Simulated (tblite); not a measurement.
**Geometry relaxation, with input and output: C5H16N2OSi2 (part 2 of 2)**

C5H16N2OSi2; GFN2-xTB geometry optimisation, gas phase (tblite 0.8.0). It belongs to a series of runs on one base structure; here: H on Si replaced by OSiMe3.

### Trajectory as extended XYZ, continued
```
26
Properties=species:S:1:pos:R:3:forces:R:3 step=79 energy=-880.64512
C    -2.0292    1.5738    0.7745    0.0030  -0.0040   0.0030
Si   -1.8570   -0.0979   -0.1220   -0.0190  -0.0070   0.0100
C    -3.1258   -0.2649   -1.5322    0.0010   0.0010  -0.0090
C    -2.0379   -1.5473    1.1022    0.0040  -0.0120   0.0090
O    -0.3853   -0.1966   -0.8173   -0.0140   0.0180   0.0010
Si    1.1825   -0.5522   -0.6768   -0.0110  -0.0210  -0.0030
N     1.8853   -0.5074    0.8765    0.0060   0.0020   0.0030
C     3.1092    0.2499    0.9419    0.0150   0.0170   0.0050
C     3.4321    0.7056   -0.4891    0.0080  -0.0020   0.0020
N     2.1844    0.7335   -1.2163    0.0020  -0.0100   0.0080
H    -1.2363    1.7092    1.5037    0.0070  -0.0090  -0.0020
H    -1.9697    2.4008    0.0728    0.0050  -0.0070   0.0060
H    -2.9776    1.6533    1.2975    0.0010   0.0010  -0.0080
H    -3.3218    0.6898   -2.0096    0.0020   0.0030  -0.0080
H    -2.7705   -0.9456   -2.2988    0.0090  -0.0150  -0.0010
H    -4.0728   -0.6472   -1.1647   -0.0020   0.0210   0.0020
H    -1.2758   -1.5049    1.8739    0.0140   0.0150   0.0100
H    -1.9249   -2.4980    0.5902    0.0020  -0.0150  -0.0090
H    -3.0048   -1.5533    1.5950   -0.0090   0.0150  -0.0060
H     1.3240   -1.8573   -1.3309   -0.0070   0.0030  -0.0280
H     1.6055   -0.9756    1.7174    0.0210   0.0090  -0.0020
H     3.9344   -0.3552    1.3387   -0.0080   0.0120   0.0010
H     2.9846    1.1226    1.5963   -0.0130   0.0020   0.0150
H     4.1446   -0.0011   -0.9395   -0.0090   0.0050  -0.0210
H     3.8958    1.6974   -0.4867   -0.0150  -0.0150  -0.0040
H     2.2861    0.9912   -2.1835    0.0090  -0.0070   0.0270
26
Properties=species:S:1:pos:R:3:forces:R:3 step=99 energy=-880.65406
C    -2.0265    1.5721    0.7735   -0.0200   0.0250   0.0080
Si   -1.8678   -0.1094   -0.1047    0.0330   0.0150   0.0240
C    -3.1285   -0.2555   -1.5229   -0.0260   0.0170  -0.0110
C    -2.0649   -1.5713    1.1015   -0.0110   0.0080  -0.0090
O    -0.3758   -0.1916   -0.7542    0.0460   0.0080  -0.0130
Si    1.1946   -0.5624   -0.6720    0.0530  -0.0270   0.0110
N     2.0142   -0.6607    0.8290    0.0480   0.0160   0.0980
C     3.1178    0.2658    0.9401    0.0780   0.0420  -0.0380
C     3.4402    0.7170   -0.4870   -0.0310   0.0040  -0.0680
N     2.1766    0.7506   -1.1902   -0.0240   0.0120  -0.0490
H    -1.2707    1.6904    1.5443   -0.0130  -0.0240   0.0080
H    -1.8958    2.3879    0.0682    0.0030  -0.0080  -0.0040
H    -3.0002    1.6939    1.2369   -0.0090   0.0070   0.0300
H    -3.1642    0.6525   -2.1187    0.0190  -0.0460  -0.0060
H    -2.8932   -1.0806   -2.1899   -0.0040   0.0430   0.0410
H    -4.1262   -0.4219   -1.1257    0.0220  -0.0060  -0.0400
H    -1.3299   -1.5221    1.8990   -0.0020  -0.0010   0.0100
H    -1.9163   -2.5125    0.5804    0.0070  -0.0120   0.0120
H    -3.0492   -1.6006    1.5580    0.0050   0.0120   0.0060
H     1.2936   -1.8316   -1.3974    0.0270   0.0010   0.0170
H     1.6910   -1.0467    1.6994   -0.0150   0.0460  -0.0990
H     3.9990   -0.2108    1.3911   -0.1020  -0.0160   0.0000
H     2.8573    1.1442    1.5500   -0.0520  -0.0920  -0.0060
H     4.1355   -0.0005   -0.9477   -0.0100   0.0170   0.0130
H     3.9164    1.7041   -0.4903   -0.0580  -0.0450  -0.0060
H     2.2518    1.0220   -2.1574    0.0350   0.0020   0.0710
26
Properties=species:S:1:pos:R:3:forces:R:3 step=119 energy=-880.66595
C    -2.0201    1.5627    0.8075    0.0030   0.0020   0.0050
Si   -1.8556   -0.1094   -0.0915    0.0040  -0.0010   0.0210
C    -3.0845   -0.2518   -1.5373    0.0110  -0.0040   0.0140
C    -2.0723   -1.5586    1.1279    0.0020  -0.0030   0.0060
O    -0.3636   -0.2032   -0.7413   -0.0110  -0.0140  -0.0040
Si    1.2043   -0.5901   -0.7006   -0.0070   0.0050   0.0120
N     2.0402   -0.7245    0.7921    0.0100   0.0210  -0.0280
C     3.0981    0.2546    0.9189   -0.0060  -0.0040   0.0180
C     3.4184    0.7314   -0.4995   -0.0060   0.0030   0.0130
N     2.1594    0.7439   -1.2074   -0.0060   0.0050  -0.0110
H    -1.2862    1.6519    1.6031    0.0070  -0.0030   0.0020
H    -1.8557    2.3884    0.1218    0.0030   0.0050  -0.0030
H    -3.0025    1.6939    1.2506   -0.0080  -0.0160  -0.0090
H    -3.0229    0.6087   -2.1955   -0.0040   0.0070  -0.0080
H    -2.8844   -1.1349   -2.1356    0.0040  -0.0110  -0.0040
H    -4.1060   -0.3212   -1.1779   -0.0080   0.0130  -0.0050
H    -1.3503   -1.4970    1.9372   -0.0080  -0.0010   0.0000
H    -1.9177   -2.5112    0.6294   -0.0010   0.0100   0.0000
H    -3.0629   -1.5759    1.5716    0.0060   0.0050  -0.0050
H     1.3126   -1.8536   -1.4291   -0.0020  -0.0040  -0.0060
H     1.6344   -1.0145    1.6636    0.0110  -0.0130   0.0150
H     3.9849   -0.1911    1.3845   -0.0130  -0.0050   0.0040
H     2.7794    1.1078    1.5331    0.0110  -0.0040  -0.0120
H     4.1377    0.0417   -0.9642   -0.0120   0.0020   0.0100
H     3.8624    1.7312   -0.4839   -0.0010   0.0040  -0.0040
H     2.2318    1.0435   -2.1643    0.0190   0.0030  -0.0190
26
Properties=species:S:1:pos:R:3:forces:R:3 step=139 energy=-880.66806
C    -2.0127    1.5550    0.8168    0.0060   0.0030   0.0010
Si   -1.8511   -0.1195   -0.0773   -0.0050   0.0040  -0.0050
C    -3.0690   -0.2482   -1.5330   -0.0060   0.0020  -0.0070
C    -2.0903   -1.5641    1.1433    0.0020   0.0040  -0.0010
O    -0.3629   -0.2271   -0.7328   -0.0030  -0.0080   0.0030
Si    1.2100   -0.5937   -0.7170   -0.0010   0.0010   0.0040
N     2.0497   -0.7311    0.7718    0.0010   0.0010   0.0090
C     3.0874    0.2656    0.9150    0.0020  -0.0020  -0.0030
C     3.4100    0.7500   -0.4995    0.0010   0.0020  -0.0050
N     2.1562    0.7504   -1.2194    0.0010  -0.0050   0.0000
H    -1.3009    1.6349    1.6331    0.0030  -0.0020   0.0050
H    -1.8171    2.3775    0.1354    0.0010   0.0030  -0.0010
H    -3.0064    1.6989    1.2301    0.0020  -0.0080  -0.0020
H    -2.9252    0.5665   -2.2360   -0.0070  -0.0060  -0.0020
H    -2.9312   -1.1771   -2.0781   -0.0070   0.0050   0.0040
H    -4.0989   -0.2129   -1.1925    0.0030  -0.0010  -0.0050
H    -1.3871   -1.5001    1.9685    0.0010   0.0000   0.0030
H    -1.9266   -2.5186    0.6520    0.0020   0.0040  -0.0040
H    -3.0904   -1.5778    1.5647    0.0000   0.0030  -0.0010
H     1.3201   -1.8465   -1.4632    0.0030  -0.0040   0.0000
H     1.6624   -1.0610    1.6379    0.0070   0.0010  -0.0040
H     3.9769   -0.1667    1.3873   -0.0010  -0.0010   0.0020
H     2.7494    1.1120    1.5280   -0.0020  -0.0040  -0.0030
H     4.1377    0.0672   -0.9601    0.0070   0.0000   0.0010
H     3.8440    1.7540   -0.4815   -0.0040   0.0060   0.0020
H     2.2450    1.0349   -2.1803   -0.0060   0.0030   0.0050
```

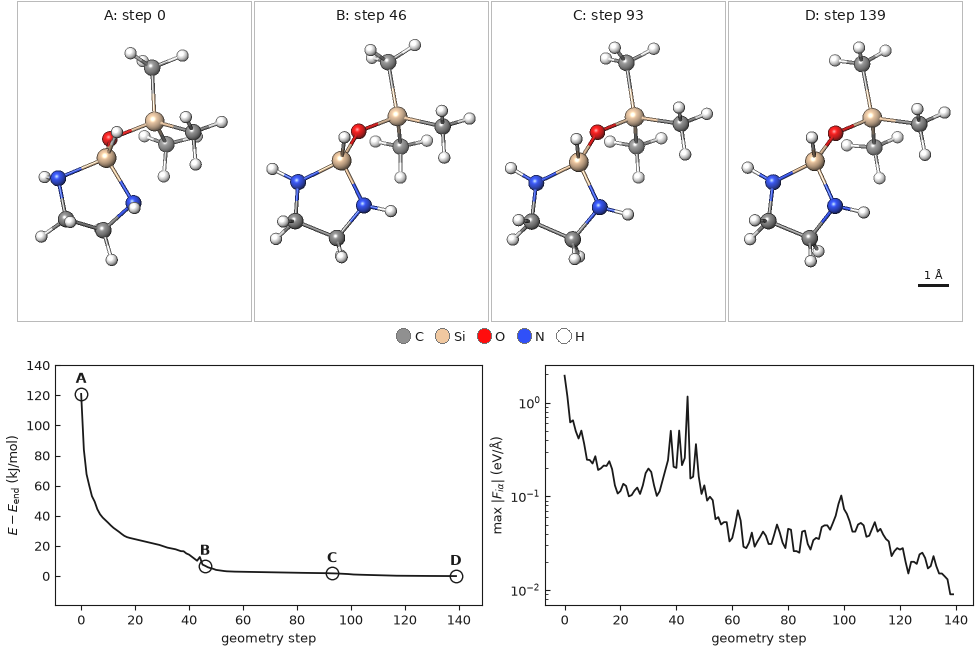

Frames of the relaxation (ball-and-stick view, seen at a tilt) above the curves, on which the letters mark them (steps are counted from 0).

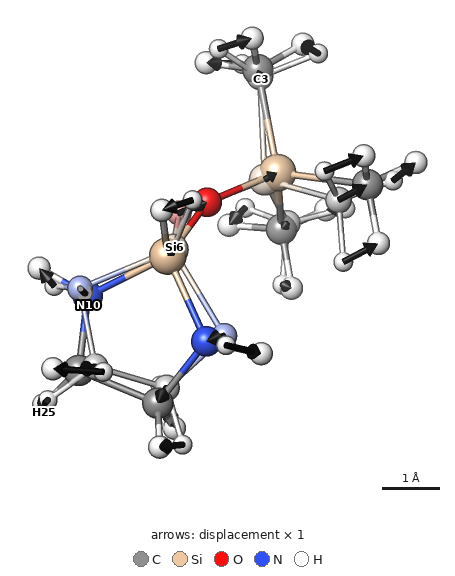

Start (faint) and end (solid) with the displacements as black arrows, at true length (ball-and-stick view, seen at a tilt). The two geometries are laid on each other by the best rigid fit. H24 moves most after the best rigid fit: 1.04 Å. By element the largest moves are H 1.04 Å, O 0.76 Å, N 0.72 Å, C 0.61 Å, Si 0.27 Å. Among the contacts that change: Si6–N7 1.801 → 1.715 Å, Si6–N10 1.796 → 1.719 Å, O5–Si6 1.688 → 1.615 Å, Si2–O5 1.695 → 1.630 Å. Among the angles that change: Si2–O5–Si6 115.5° → 154.2°, Si6–N7–H21 104.7° → 125.9°, Si6–N10–H26 108.3° → 123.3°. Over 139 geometry steps the energy falls by 121.0 kJ/mol. Largest force component: 1.9 eV/Å at the start, 0.009 eV/Å at the end. (Atoms are counted from 1 in the order of the input.)

### Key numbers

| quantity | value |
| --- | --- |
| outcome | converged |
| total energy | −880.6681 eV |
| hardware | 1 CPU thread, shared host |
| wall time | 1.7 s |
| peak memory | 0.18 GiB |

Hardware: one thread of Arm Neoverse V1. The machine was shared with other jobs.
